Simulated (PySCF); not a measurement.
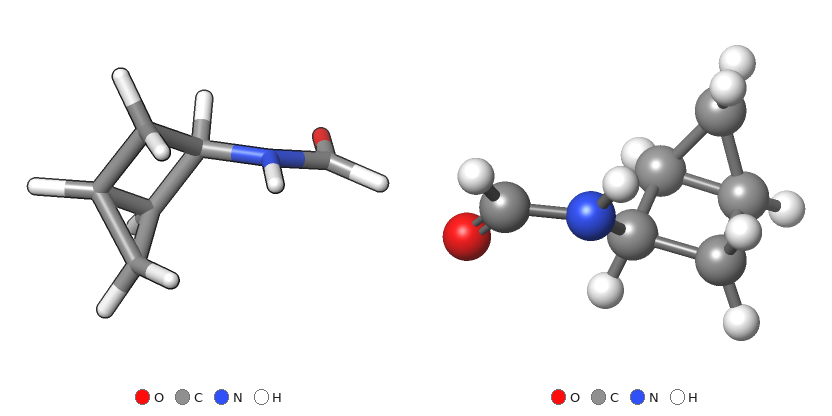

Two views of one molecule.

Geometry: a frame of a GFN2-xTB molecular-dynamics simulation, not a minimum.

Q: Give the formula.

A: C₆H₉NO, 17 atoms: 6 carbon, 9 hydrogen, 1 nitrogen and 1 oxygen.

Q: Name functional groups in it.

A: Among them: amide.

Q: Describe its rings.

A: Independent rings (smallest set): 1 of 3 members, 1 of 4 members.

Q: How many bonds of each kind are drawn?

A: 8 C–H, 6 C–C, 2 C–N, 1 C–O, 1 N–H.

Cost: the PBE0/pcSseg-1 NMR shielding run behind this (17 atoms in its input) took 71 s of wall time on one thread (processor not recorded).
